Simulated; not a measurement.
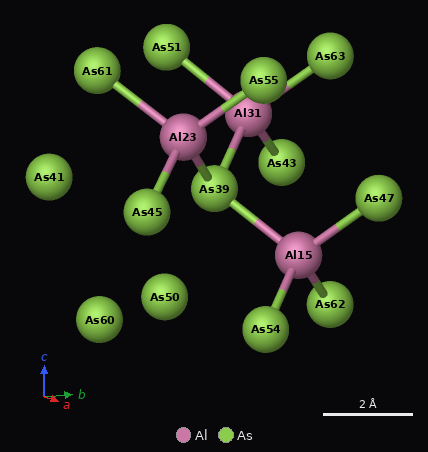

A defect cell of composition Al$_{31}$As$_{32}$ (cell charge +1), before the relaxation. The picture is a ball-and-stick view of the atoms within 4.2 Å of the atom that moves most (axes of the cell of the calculation (origin shifted)), seen slightly off an axis.

Level of theory: DFT, PBEsol, PAW, plane waves.

Set-up: plane-wave cutoff 420 eV; k-point mesh 1 × 1 × 1; mesh shifted by (0.25, 0.25, 0.25); collinear spin; atoms relaxed in a fixed cell; force threshold 0.03 eV/Å; at most 80 steps.

```xyz
63
Lattice="11.3482 0.0000 0.0000 0.0000 11.3482 0.0000 0.0000 0.0000 11.3482" Properties=species:S:1:pos:R:3 pbc="T T T"
Al    0.0443    0.0143   11.3463
Al    0.0115    0.0297    5.6992
Al    0.0076    5.6809   11.3450
Al    0.0020    5.6592    5.6628
Al    5.6486   11.3166    0.0076
Al    5.6759    0.0100    5.6898
Al    5.6842    5.6602   11.3208
Al    2.8346    2.8784    0.0020
Al    2.8606    2.8409    5.6716
Al    2.8473    8.5110    0.0092
Al    2.8424    8.4867    5.7091
Al    8.5651    2.8107    0.0091
Al    8.5214    2.8444    5.6704
Al    8.5053    8.4914    0.0049
Al    8.5200    8.5345    5.6649
Al    2.8618   11.3367    2.8896
Al    2.8462    0.0328    8.5346
Al    2.8224    5.6888    2.8317
Al    2.8242    5.6813    8.5000
Al    8.4787   11.3433    2.8272
Al    8.4889    0.0012    8.5056
Al    8.5282    5.6761    2.8291
Al    8.5261    5.7066    8.5262
Al    0.0093    2.8017    2.8742
Al   11.3339    2.8413    8.5065
Al    0.0144    8.5197    2.8255
Al   11.3231    8.5193    8.5221
Al    5.6842    2.8154    2.8213
Al    5.6907    2.8156    8.4871
Al    5.6664    8.5128    2.8187
Al    5.6885    8.5100    8.5129
As    1.4080    1.4263    1.4338
As    1.3888    1.3979    7.1130
As    1.4213    7.0783    1.4354
As    1.3763    7.0738    7.1036
As    7.1142    1.4074    1.4327
As    7.0768    1.4190    7.1052
As    7.0999    7.0923    1.3901
As    7.1014    7.0754    7.0754
As    4.2712    4.2248    1.4290
As    4.2920    4.2164    7.1200
As    4.2576    9.9257    1.4030
As    4.2601    9.9319    7.1143
As    9.9445    4.2263    1.3890
As    9.9525    4.2085    7.0987
As    9.9424    9.9409    1.4109
As    9.9335    9.9012    7.0807
As    4.2881    1.4235    4.2870
As    4.2108    1.4022    9.9415
As    4.2667    7.0589    4.2172
As    4.2869    7.0991    9.9133
As    9.9752    1.3940    4.2485
As    9.9501    1.4451    9.9246
As    9.9576    7.1175    4.2520
As    9.9305    7.0799    9.9340
As    1.4108    4.2295    4.2693
As    1.4185    4.2489    9.9153
As    1.4408    9.8879    4.2790
As    1.4506    9.9224    9.9273
As    7.0862    4.2629    4.2514
As    7.0811    4.2111    9.9319
As    7.0678    9.9253    4.2612
As    7.0897    9.9206    9.9347
```

### What does the optimiser find from here?

The largest move is that of As39, 0.51 Å along [−1 −1 −1]. By element the largest moves are As 0.51 Å, Al 0.22 Å. The lattice vectors keep their values. Some distances before and after: Al15–As47 2.423 → 2.480 Å, Al31–As51 2.432 → 2.487 Å, Al23–As39 2.451 → 2.495 Å, Al15–As62 2.452 → 2.487 Å. Among the angles between lasting bonds that change: As39–Al15–As47 109.5° → 124.8°, As39–Al31–As63 110.2° → 124.9°, Al15–As39–Al23 109.5° → 95.7°. After 5 geometry steps the energy has fallen by 0.628 eV per cell of the calculation. Largest force component: 0.61 eV/Å at the start, 0.02 eV/Å at the end. The program noted that the starting moments weren't kept. The run took 27 s on 1 × NVIDIA H100 80GB HBM3 with 4 threads of AMD EPYC 7R13 Processor, peak memory 1.6 GiB.

After the run, drawn alike:

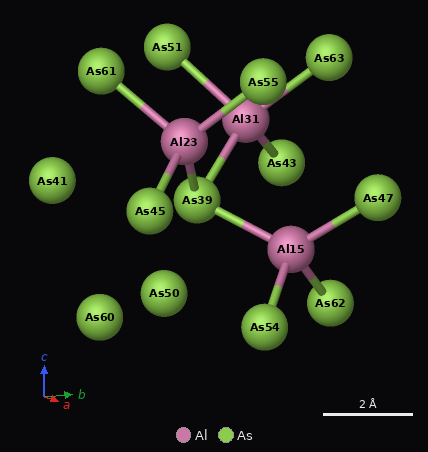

Limits of the set-up: the cell is charged, on a uniform background, and energies carry no finite-size correction.
